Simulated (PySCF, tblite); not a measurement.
# C₂H₁₀BHfNO₇Si, a fragment of a glass network (chain of 3): infrared bands, interaction energy and NMR shifts, part 2 of 4

tblite 0.8.0 and PySCF 2.14.0. Atoms count from 0, parts from 1. Earlier steps stand in the parts before.

### 4 Interaction energy: PBE0-D3(BJ)/def2-SVP

Job settings and geometry (Å):

```
{"job": {"kind": "inter", "xc": "PBE0", "basis": "def2-SVP", "disp": "d3bj", "pairs": false}, "charge": 0, "multiplicity": 1, "parts": [{"atoms": "0-16", "charge": 0, "multiplicity": 1}, {"atoms": "17-22", "charge": 0, "multiplicity": 1}]}
O     -1.199246    -0.794689    -0.502552
B     -0.769860     0.681397    -0.960692
O     -1.634022     1.202308    -1.918447
O     -0.574275     1.477684     0.150896
Si     0.330554     1.252847     1.493024
O      1.113728    -0.135182     1.403358
Hf     0.789909    -1.223670    -0.176671
O      0.645998     0.267232    -1.588311
O      0.417929    -2.785327     0.845378
O      2.639059    -1.537640    -0.492694
H     -1.899841    -0.680818     0.154068
H     -1.738438     0.627464    -2.675924
H     -0.634690     1.230583     2.596963
H      1.269368     2.377610     1.497083
H      1.174003     1.076651    -1.617752
H      0.549680    -2.544794     1.771682
H      3.120816    -1.210813     0.277610
C      2.008769    -4.563953    -1.335942
C      1.178337    -3.461068    -1.694319
N      0.484704    -2.607392    -2.033065
H      3.051252    -4.274221    -1.462004
H      1.821288    -4.790638    -0.285650
H      1.775375    -5.428326    -1.957112
```

Method: PBE0-D3(BJ)/def2-SVP interaction energy, counterpoise and uncorrected, gas phase.

Output:

```text
part 1, own basis, geometry of the cluster
coarse grid: 74000 points
cycle   1  E = -891.8100796738  dE = -1.098e+01  |g| = 1.664e+00  |ddm| = 8.455e+00
cycle   2  E = -891.3832391179  dE =  4.268e-01  |g| = 2.245e+00  |ddm| = 3.609e+00
cycle   3  E = -892.3393733938  dE = -9.561e-01  |g| = 2.888e-01  |ddm| = 2.272e+00
cycle   4  E = -892.3548423983  dE = -1.547e-02  |g| = 1.010e-01  |ddm| = 3.147e-01
cycle   5  E = -892.3566952051  dE = -1.853e-03  |g| = 3.378e-02  |ddm| = 9.185e-02
cycle   6  E = -892.3569178207  dE = -2.226e-04  |g| = 7.347e-03  |ddm| = 3.172e-02
cycle   7  E = -892.3569266990  dE = -8.878e-06  |g| = 3.031e-03  |ddm| = 7.208e-03
final grid: 154568 points
cycle   8  E = -892.3568657643  dE =  3.215e-06  |g| = 5.217e-03  |ddm| = 6.873e-03
cycle   9  E = -892.3568541335  dE =  1.163e-05  |g| = 9.391e-03  |ddm| = 1.060e-02
cycle  10  E = -892.3568709208  dE = -1.679e-05  |g| = 4.985e-04  |ddm| = 6.820e-03
cycle  11  E = -892.3568709691  dE = -4.839e-08  |g| = 6.818e-05  |ddm| = 4.312e-04
cycle  12  E = -892.3568709701  dE = -9.393e-10  |g| = 1.415e-05  |ddm| = 6.720e-05
converged SCF energy = -892.3568709701

part 2, own basis, geometry of the cluster
coarse grid: 5096 points
cycle   1  E = -132.4321465398  dE =  2.653e-01  |g| = 3.997e-01  |ddm| = 2.595e+00
cycle   2  E = -132.2947171242  dE =  1.374e-01  |g| = 8.824e-01  |ddm| = 1.031e+00
cycle   3  E = -132.4731601870  dE = -1.784e-01  |g| = 6.651e-02  |ddm| = 6.663e-01
cycle   4  E = -132.4742293011  dE = -1.069e-03  |g| = 2.111e-02  |ddm| = 8.142e-02
cycle   5  E = -132.4743349631  dE = -1.057e-04  |g| = 3.751e-03  |ddm| = 1.979e-02
cycle   6  E = -132.4743384688  dE = -3.506e-06  |g| = 6.295e-04  |ddm| = 4.337e-03
final grid: 49528 points
cycle   7  E = -132.4906531172  dE = -9.577e-06  |g| = 4.305e-03  |ddm| = 1.439e-02
cycle   8  E = -132.4906536501  dE = -5.328e-07  |g| = 4.114e-03  |ddm| = 7.331e-03
cycle   9  E = -132.4906578786  dE = -4.229e-06  |g| = 4.220e-04  |ddm| = 3.450e-03
cycle  10  E = -132.4906579138  dE = -3.525e-08  |g| = 1.871e-04  |ddm| = 4.354e-04
cycle  11  E = -132.4906579211  dE = -7.340e-09  |g| = 2.927e-05  |ddm| = 1.418e-04
cycle  12  E = -132.4906579214  dE = -2.167e-10  |g| = 3.314e-06  |ddm| = 3.149e-05
converged SCF energy = -132.4906579214

part 1, own basis, relaxed alone
coarse grid: 74000 points
cycle   1  E = -891.8139147362  dE = -1.091e+01  |g| = 1.645e+00  |ddm| = 8.445e+00
cycle   2  E = -891.3723386003  dE =  4.416e-01  |g| = 2.247e+00  |ddm| = 3.898e+00
cycle   3  E = -892.3460379186  dE = -9.737e-01  |g| = 3.142e-01  |ddm| = 2.511e+00
cycle   4  E = -892.3636273376  dE = -1.759e-02  |g| = 1.105e-01  |ddm| = 3.368e-01
cycle   5  E = -892.3657534741  dE = -2.126e-03  |g| = 3.883e-02  |ddm| = 1.040e-01
cycle   6  E = -892.3660482261  dE = -2.948e-04  |g| = 8.459e-03  |ddm| = 3.773e-02
cycle   7  E = -892.3660607240  dE = -1.250e-05  |g| = 3.010e-03  |ddm| = 8.300e-03
cycle   8  E = -892.3660623754  dE = -1.651e-06  |g| = 6.873e-04  |ddm| = 2.844e-03
final grid: 154568 points
cycle   9  E = -892.3661071872  dE = -6.136e-08  |g| = 1.129e-03  |ddm| = 3.271e-03
cycle  10  E = -892.3661067484  dE =  4.388e-07  |g| = 1.897e-03  |ddm| = 2.249e-03
cycle  11  E = -892.3661074257  dE = -6.773e-07  |g| = 1.342e-04  |ddm| = 1.435e-03
cycle  12  E = -892.3661074291  dE = -3.375e-09  |g| = 3.026e-05  |ddm| = 1.216e-04
cycle  13  E = -892.3661074292  dE = -1.583e-10  |g| = 8.503e-06  |ddm| = 2.857e-05
converged SCF energy = -892.3661074292

part 2, own basis, relaxed alone
coarse grid: 5096 points
cycle   1  E = -132.4327822342  dE =  2.678e-01  |g| = 4.014e-01  |ddm| = 2.597e+00
cycle   2  E = -132.3004179990  dE =  1.324e-01  |g| = 8.716e-01  |ddm| = 1.026e+00
cycle   3  E = -132.4738250836  dE = -1.734e-01  |g| = 6.552e-02  |ddm| = 6.590e-01
cycle   4  E = -132.4748661974  dE = -1.041e-03  |g| = 2.066e-02  |ddm| = 8.123e-02
cycle   5  E = -132.4749675524  dE = -1.014e-04  |g| = 3.743e-03  |ddm| = 1.921e-02
cycle   6  E = -132.4749710227  dE = -3.470e-06  |g| = 6.111e-04  |ddm| = 4.265e-03
final grid: 49528 points
cycle   7  E = -132.4910698970  dE = -8.655e-06  |g| = 4.278e-03  |ddm| = 1.200e-02
cycle   8  E = -132.4910703009  dE = -4.039e-07  |g| = 4.163e-03  |ddm| = 7.401e-03
cycle   9  E = -132.4910745812  dE = -4.280e-06  |g| = 7.130e-04  |ddm| = 3.520e-03
cycle  10  E = -132.4910746917  dE = -1.105e-07  |g| = 1.550e-04  |ddm| = 5.824e-04
cycle  11  E = -132.4910746969  dE = -5.170e-09  |g| = 2.574e-05  |ddm| = 1.401e-04
cycle  12  E = -132.4910746970  dE = -1.719e-10  |g| = 2.854e-06  |ddm| = 2.784e-05
converged SCF energy = -132.4910746970

cluster
final grid: 204096 points
cycle   1  E = -1024.8609378302  dE = -4.530e-02  |g| = 2.156e-01  |ddm| = 1.040e+00
cycle   2  E = -1024.8242232396  dE =  3.671e-02  |g| = 4.636e-01  |ddm| = 4.941e-01
cycle   3  E = -1024.8708309499  dE = -4.661e-02  |g| = 3.766e-02  |ddm| = 3.397e-01
cycle   4  E = -1024.8711118161  dE = -2.809e-04  |g| = 1.072e-02  |ddm| = 3.830e-02
cycle   5  E = -1024.8711313813  dE = -1.957e-05  |g| = 4.165e-03  |ddm| = 1.080e-02
cycle   6  E = -1024.8711344757  dE = -3.094e-06  |g| = 1.121e-03  |ddm| = 3.958e-03
cycle   7  E = -1024.8711347372  dE = -2.614e-07  |g| = 3.361e-04  |ddm| = 1.312e-03
cycle   8  E = -1024.8711347589  dE = -2.173e-08  |g| = 8.948e-05  |ddm| = 3.038e-04
cycle   9  E = -1024.8711347604  dE = -1.523e-09  |g| = 3.369e-05  |ddm| = 1.010e-04
cycle  10  E = -1024.8711347607  dE = -2.246e-10  |g| = 1.290e-05  |ddm| = 3.586e-05
converged SCF energy = -1024.8711347607

part 1 in the basis of the cluster
final grid: 204096 points
cycle   1  E = -892.3599953036  dE = -3.114e-03  |g| = 5.707e-03  |ddm| = 5.651e-01
cycle   2  E = -892.3599980167  dE = -2.713e-06  |g| = 6.721e-03  |ddm| = 2.461e-02
cycle   3  E = -892.3600059634  dE = -7.947e-06  |g| = 1.453e-03  |ddm| = 6.374e-03
cycle   4  E = -892.3600063178  dE = -3.544e-07  |g| = 6.201e-04  |ddm| = 1.828e-03
cycle   5  E = -892.3600063982  dE = -8.040e-08  |g| = 1.171e-04  |ddm| = 6.021e-04
cycle   6  E = -892.3600064007  dE = -2.502e-09  |g| = 2.979e-05  |ddm| = 1.104e-04
cycle   7  E = -892.3600064008  dE = -1.432e-10  |g| = 1.217e-05  |ddm| = 2.981e-05
converged SCF energy = -892.3600064008

part 2 in the basis of the cluster
final grid: 204096 points
cycle   1  E = -132.4942105068  dE = -3.555e-03  |g| = 1.270e-02  |ddm| = 5.684e-01
cycle   2  E = -132.4941902316  dE =  2.028e-05  |g| = 1.935e-02  |ddm| = 4.485e-02
cycle   3  E = -132.4942675993  dE = -7.737e-05  |g| = 5.587e-03  |ddm| = 1.745e-02
cycle   4  E = -132.4942744580  dE = -6.859e-06  |g| = 1.142e-03  |ddm| = 4.925e-03
cycle   5  E = -132.4942748232  dE = -3.651e-07  |g| = 4.848e-05  |ddm| = 1.635e-03
cycle   6  E = -132.4942748237  dE = -5.375e-10  |g| = 1.351e-05  |ddm| = 8.057e-05
converged SCF energy = -132.4942748237

Interaction energy (kcal/mol)
  counterpoise      -13.965
  uncorrected       -18.197
  dispersion part    -3.389
  deformation         6.019
  binding            -7.946

Decomposition of the uncorrected value (kcal/mol)
  electrostatic     -35.753
  Pauli              55.767
  orbital           -34.822
  dispersion         -3.389

Charge of each part in the cluster: -0.054 0.054
```

It took 2.2 min on 1 thread of Arm Neoverse V1, shared host; peak memory 0.99 GiB.

Contacts at this geometry (a selection, picked against the atoms' radii; other short pairs can be missing):

```tsv
atoms	distance (Å)	kind (by distance and angle)	angle (°)
Hf6···N19	2.33	bonding distance	–
```

The decomposition goes in steps from the parts' own densities: electrostatics between them unchanged, then the rise on making their orbitals orthogonal (called Pauli here; it holds the exchange-correlation between the parts too, so it can be small or negative at long range), then orbital relaxation, then the dispersion term. Charges of the parts share the cluster's density out in proportion to the parts' own densities.

The SCF energies in the log hold no dispersion term; the tabulated energies do.

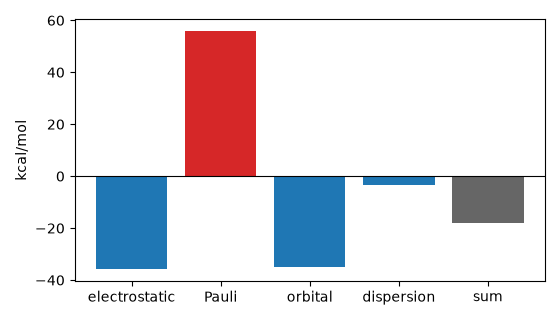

The terms of the uncorrected interaction energy.

The parts:

```tsv
part	SMILES	deformation (kcal/mol)	HOMO alone (eV)	charge in the cluster (e)
1	OB(O)O[SiH2][O][Hf]([OH])([OH])[OH]	5.76	-8.55	-0.054
2	CC#N	0.26	-9.40	0.054
```

### 5 Shielding tensors: PBE0/def2-SVP+pcSseg-1

Settings changed since step 4:

```diff
@@ -1,2 +1,2 @@
-{"job": {"kind": "inter", "xc": "PBE0", "basis": "def2-SVP", "disp": "d3bj", "pairs": false}, "charge": 0, "multiplicity": 1, "parts": [{"atoms": "0-16", "charge": 0, "multiplicity": 1}, {"atoms": "17-22", "charge": 0, "multiplicity": 1}]}
+{"job": {"kind": "nmr", "xc": "PBE0", "basis": {"default": "pcSseg-1", "Hf": "def2-SVP"}}, "charge": 0, "multiplicity": 1, "parts": [{"atoms": "0-16", "charge": 0, "multiplicity": 1}, {"atoms": "17-22", "charge": 0, "multiplicity": 1}]}
 O     -1.199246    -0.794689    -0.502552
```

Level: GIAO PBE0/pcSseg-1 Hf:def2-SVP NMR shielding, scalar relativity only through core potentials, gas phase.

Output:

```text
coarse grid: 96896 points
cycle   1  E = -1024.6871307706  dE = -1.033e+01  |g| = 1.888e+00  |ddm| = 8.495e+00
cycle   2  E = -1023.8250971622  dE =  8.620e-01  |g| = 2.845e+00  |ddm| = 4.348e+00
cycle   3  E = -1025.3630390044  dE = -1.538e+00  |g| = 4.460e-01  |ddm| = 3.047e+00
cycle   4  E = -1025.3952679685  dE = -3.223e-02  |g| = 2.052e-01  |ddm| = 3.704e-01
cycle   5  E = -1025.4023091952  dE = -7.041e-03  |g| = 8.890e-02  |ddm| = 1.550e-01
cycle   6  E = -1025.4038597878  dE = -1.551e-03  |g| = 1.425e-02  |ddm| = 6.588e-02
cycle   7  E = -1025.4038930546  dE = -3.327e-05  |g| = 5.572e-03  |ddm| = 1.299e-02
cycle   8  E = -1025.4038985996  dE = -5.545e-06  |g| = 1.522e-03  |ddm| = 4.717e-03
final grid: 204096 points
cycle   9  E = -1025.4038988270  dE =  4.364e-07  |g| = 2.627e-03  |ddm| = 4.713e-03
cycle  10  E = -1025.4038959229  dE =  2.904e-06  |g| = 4.787e-03  |ddm| = 4.581e-03
cycle  11  E = -1025.4039000193  dE = -4.096e-06  |g| = 4.282e-04  |ddm| = 2.999e-03
cycle  12  E = -1025.4039000553  dE = -3.596e-08  |g| = 8.653e-05  |ddm| = 2.928e-04
cycle  13  E = -1025.4039000567  dE = -1.457e-09  |g| = 2.164e-05  |ddm| = 6.657e-05
cycle  14  E = -1025.4039000568  dE = -7.549e-11  |g| = 8.610e-06  |ddm| = 1.868e-05
converged SCF energy = -1025.4039000568

GIAO shielding tensors (ppm)
atom      isotropic    diamagn.    paramagn.     s11        s22        s33       span
  0 O      198.262     401.875    -203.613    154.161    208.736    231.890     77.729
  1 B      100.789     192.325     -91.536     87.946     88.697    125.723     37.777
  2 O      261.987     384.606    -122.619    247.809    254.185    283.967     36.157
  3 O      216.792     400.310    -183.518    184.281    187.021    279.074     94.792
  4 Si     391.818     883.008    -491.190    373.733    397.719    404.003     30.270
  5 O       94.569     406.490    -311.921     -4.145      3.946    283.906    288.051
  6 Hf         nan         nan         nan        nan        nan        nan        nan
  7 O      195.867     401.661    -205.794    151.782    206.080    229.739     77.957
  8 O      122.796     404.498    -281.701    -36.794    115.379    289.804    326.598
  9 O      119.931     403.788    -283.857    -38.974    117.066    281.701    320.675
 10 H       28.654      34.969      -6.315     23.914     25.061     36.989     13.075
 11 H       30.173      31.255      -1.082     22.510     26.869     41.140     18.629
 12 H       26.670      30.921      -4.251     23.374     24.031     32.605      9.231
 13 H       26.699      30.645      -3.946     23.344     24.039     32.713      9.369
 14 H       28.660      34.491      -5.832     24.005     25.091     36.883     12.878
 15 H       27.040      37.193     -10.153     23.038     25.886     32.194      9.156
 16 H       27.032      36.974      -9.942     23.127     25.763     32.206      9.079
 17 C      181.374     252.692     -71.317    170.373    173.640    200.110     29.737
 18 C       41.755     270.454    -228.699    -80.904    -67.542    273.710    354.614
 19 N       -9.984     335.483    -345.467   -158.099   -156.271    284.418    442.516
 20 H       29.021      27.835       1.186     24.108     27.878     35.076     10.967
 21 H       28.597      30.887      -2.289     23.213     28.769     33.810     10.597
 22 H       29.475      22.043       7.432     24.495     26.602     37.328     12.833

== part 1 alone, relaxed ==
coarse grid: 74000 points
cycle   1  E = -892.2385263202  dE = -1.085e+01  |g| = 1.721e+00  |ddm| = 8.190e+00
cycle   2  E = -891.7464401958  dE =  4.921e-01  |g| = 2.390e+00  |ddm| = 3.640e+00
cycle   3  E = -892.7930059853  dE = -1.047e+00  |g| = 3.218e-01  |ddm| = 2.452e+00
cycle   4  E = -892.8101979693  dE = -1.719e-02  |g| = 1.194e-01  |ddm| = 3.054e-01
cycle   5  E = -892.8125353011  dE = -2.337e-03  |g| = 3.926e-02  |ddm| = 9.420e-02
cycle   6  E = -892.8128179793  dE = -2.827e-04  |g| = 9.326e-03  |ddm| = 3.464e-02
cycle   7  E = -892.8128320912  dE = -1.411e-05  |g| = 3.479e-03  |ddm| = 7.934e-03
cycle   8  E = -892.8128341113  dE = -2.020e-06  |g| = 8.383e-04  |ddm| = 2.736e-03
final grid: 154568 points
cycle   9  E = -892.8129219999  dE = -2.825e-08  |g| = 1.388e-03  |ddm| = 2.605e-03
cycle  10  E = -892.8129213448  dE =  6.552e-07  |g| = 2.380e-03  |ddm| = 2.319e-03
cycle  11  E = -892.8129223341  dE = -9.893e-07  |g| = 1.707e-04  |ddm| = 1.503e-03
cycle  12  E = -892.8129223392  dE = -5.103e-09  |g| = 3.446e-05  |ddm| = 1.287e-04
cycle  13  E = -892.8129223394  dE = -1.944e-10  |g| = 1.023e-05  |ddm| = 2.733e-05
converged SCF energy = -892.8129223394

GIAO shielding tensors (ppm)
atom      isotropic    diamagn.    paramagn.     s11        s22        s33       span
  0 O      240.081     396.680    -156.598    215.423    229.656    275.166     59.743
  1 B       99.453     191.928     -92.475     88.915     91.152    118.291     29.376
  2 O      268.781     383.757    -114.976    248.901    265.340    292.101     43.200
  3 O      219.844     404.649    -184.805    168.207    234.023    257.301     89.094
  4 Si     376.458     880.689    -504.231    339.104    389.353    400.917     61.812
  5 O      120.289     400.192    -279.902    -13.594    102.630    271.832    285.426
  6 Hf         nan         nan         nan        nan        nan        nan        nan
  7 O      179.335     397.137    -217.803    131.704    176.576    229.724     98.019
  8 O       95.620     394.755    -299.136   -105.313     68.914    323.259    428.573
  9 O      103.185     393.352    -290.167   -127.445    126.079    310.920    438.365
 10 H       28.993      32.682      -3.689     22.168     24.297     40.513     18.345
 11 H       30.025      30.747      -0.722     22.563     25.422     42.091     19.528
 12 H       26.350      29.033      -2.683     22.964     24.635     31.451      8.488
 13 H       26.541      28.921      -2.380     22.981     23.978     32.666      9.686
 14 H       28.109      32.490      -4.381     23.126     24.259     36.941     13.816
 15 H       26.471      31.745      -5.274     22.456     24.229     32.728     10.272
 16 H       25.599      30.673      -5.073     21.077     22.636     33.084     12.007

== part 2 alone, relaxed ==
coarse grid: 5096 points
cycle   1  E = -132.5189020031  dE =  2.820e-01  |g| = 4.011e-01  |ddm| = 2.137e+00
cycle   2  E = -132.3927534375  dE =  1.261e-01  |g| = 8.652e-01  |ddm| = 1.013e+00
cycle   3  E = -132.5590783325  dE = -1.663e-01  |g| = 7.309e-02  |ddm| = 6.487e-01
cycle   4  E = -132.5603036655  dE = -1.225e-03  |g| = 2.292e-02  |ddm| = 6.604e-02
cycle   5  E = -132.5604250774  dE = -1.214e-04  |g| = 3.748e-03  |ddm| = 1.823e-02
cycle   6  E = -132.5604283265  dE = -3.249e-06  |g| = 7.321e-04  |ddm| = 3.119e-03
final grid: 49528 points
cycle   7  E = -132.5768136969  dE = -1.072e-05  |g| = 4.556e-03  |ddm| = 1.333e-02
cycle   8  E = -132.5768141014  dE = -4.044e-07  |g| = 4.430e-03  |ddm| = 6.338e-03
cycle   9  E = -132.5768188039  dE = -4.703e-06  |g| = 4.451e-04  |ddm| = 2.861e-03
cycle  10  E = -132.5768188403  dE = -3.638e-08  |g| = 2.023e-04  |ddm| = 4.194e-04
cycle  11  E = -132.5768188484  dE = -8.112e-09  |g| = 4.361e-05  |ddm| = 1.333e-04
cycle  12  E = -132.5768188488  dE = -4.454e-10  |g| = 3.715e-06  |ddm| = 2.915e-05
converged SCF energy = -132.5768188488

GIAO shielding tensors (ppm)
atom      isotropic    diamagn.    paramagn.     s11        s22        s33       span
  0 C      186.270     249.546     -63.276    179.865    179.867    199.078     19.213
  1 C       66.758     260.821    -194.063    -45.963    -45.962    292.200    338.163
  2 N      -31.995     339.798    -371.793   -203.577   -203.576    311.169    514.747
  3 H       29.797      28.303       1.494     25.204     27.742     36.445     11.242
  4 H       29.797      28.303       1.494     25.204     27.741     36.445     11.241
  5 H       29.797      28.303       1.494     25.204     27.742     36.445     11.241
```

It took 3.6 min on 1 thread of Arm Neoverse V1, shared host; peak memory 1.5 GiB.

The references, computed at this level on geometries of the same kind, shield at (ppm): ¹H TMS 31.72, ¹³C TMS 186.9, ²⁹Si TMS 349.2, ¹⁵N NH3 267.7, ¹⁷O H2O 336.1, ¹¹B BF3·OEt2 100.1. Their shielding less the atom's gives the shift. The references are single molecules in the gas phase, so shifts against H2O, NH3, PH3, H3PO4 or CFCl3 are not on the usual liquid scales and can be off by tens of ppm.

```tsv
atoms	environment	σ (ppm)	δ (ppm)
C18		41.8	145.2
C17	carbon bonded to C, 3 H	181.4	5.6
H12		26.67	5.05
H13		26.70	5.02
H16	hydrogen on an oxygen bonded to Hf	27.03	4.68
H15	hydrogen on an oxygen bonded to Hf	27.04	4.68
H21	hydrogen on a carbon bonded to C	28.60	3.12
H10	hydrogen on an oxygen bonded to B, Hf	28.65	3.06
H14	hydrogen on an oxygen bonded to B, Hf	28.66	3.06
H20	hydrogen on a carbon bonded to C	29.02	2.70
H22	hydrogen on a carbon bonded to C	29.47	2.24
H11	hydrogen on an oxygen bonded to B	30.17	1.54
O5	oxygen bonded to Hf, Si	94.6	241.5
O9	oxygen bonded to Hf, H	119.9	216.1
O8	oxygen bonded to Hf, H	122.8	213.3
O7	oxygen bonded to B, Hf, H	195.9	140.2
O0	oxygen bonded to B, Hf, H	198.3	137.8
O3	oxygen bonded to B, Si	216.8	119.3
O2	oxygen bonded to B, H	262.0	74.1
B1		100.8	-0.7
Si4		391.8	-42.7
N19	nitrogen bonded to C, Hf	-10.0	277.7
```

Atoms past Kr carry core potentials, so their printed shieldings have no meaning and are left out of the table.

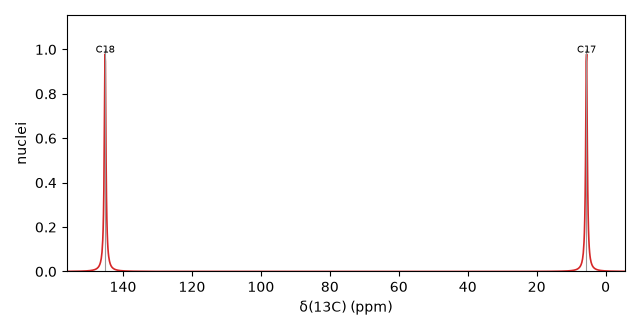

¹³C lines at the computed shifts, without couplings. Lines are broadened to a width of 0.56 ppm (Lorentzian).

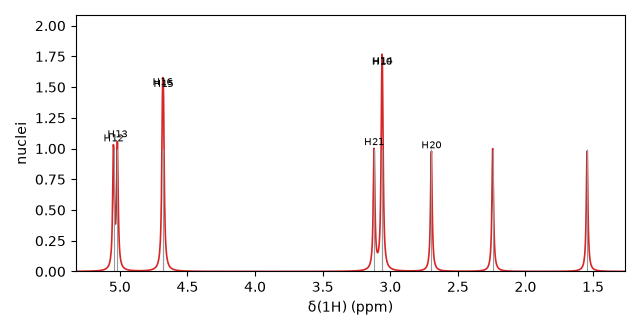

¹H lines at the computed shifts, without couplings. Lines are broadened to a width of 0.01 ppm (Lorentzian).

The run also stored atomic charges by several schemes (e):

```tsv
atoms	Mulliken	ESP fit
O0	-0.61	-0.73
B1	0.76	0.78
O2	-0.43	-0.77
O3	-0.65	-0.59
Si4	0.95	0.83
O5	-0.77	-0.72
Hf6	1.35	1.60
O7	-0.61	-0.73
O8	-0.60	-0.88
O9	-0.60	-0.88
C17	-0.20	-0.62
C18	0.22	0.58
N19	-0.45	-0.43
```

ESP fit charges:

O0 -0.73; B1 0.78; O2 -0.77; O3 -0.59; Si4 0.83; O5 -0.72; Hf6 1.60; O7 -0.73; O8 -0.88; O9 -0.88; H10 0.45; H11 0.45; H12 -0.16; H13 -0.16; H14 0.45; H15 0.42; H16 0.42; C17 -0.62; C18 0.58; N19 -0.43; H20 0.23; H21 0.24; H22 0.22

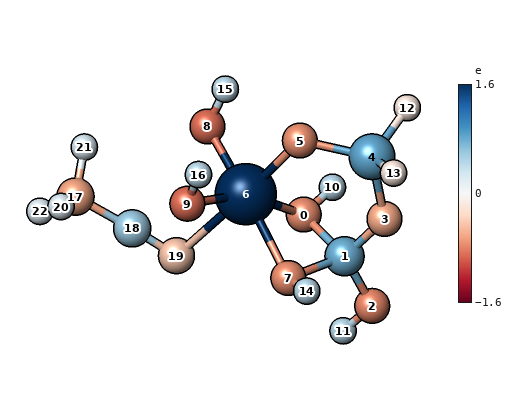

ESP fit charges, as colours on the atoms.

Mayer bond orders: O0–B1 0.58, B1–O2 1.19, B1–O3 0.94, O3–Si4 0.95, Si4–O5 1.01, O5–Hf6 0.85, Hf6–O7 0.43, Hf6–O8 1.02, Hf6–O9 1.03, C17–C18 1.10, C18–N19 2.60, O0–Hf6 0.42, B1–Hf6 0.02, B1–O7 0.57, Hf6–N19 0.27.

With diffuse functions Mulliken charges and Mayer bond orders lose their meaning; the other schemes are steadier.

What binding changes (parts relaxed alone, same level, their own basis):

```tsv
atom	σ alone (ppm)	σ in the cluster	shift on binding (ppm)
O0	240.08	198.26	+41.82
O8	95.62	122.80	-27.18
O5	120.29	94.57	+25.72
C18	66.76	41.75	+25.00
N19	-31.99	-9.98	-22.01
H16	25.60	27.03	-1.43
H21	29.80	28.60	+1.20
H20	29.80	29.02	+0.78
H15	26.47	27.04	-0.57
```

[end of part 2 of 4]
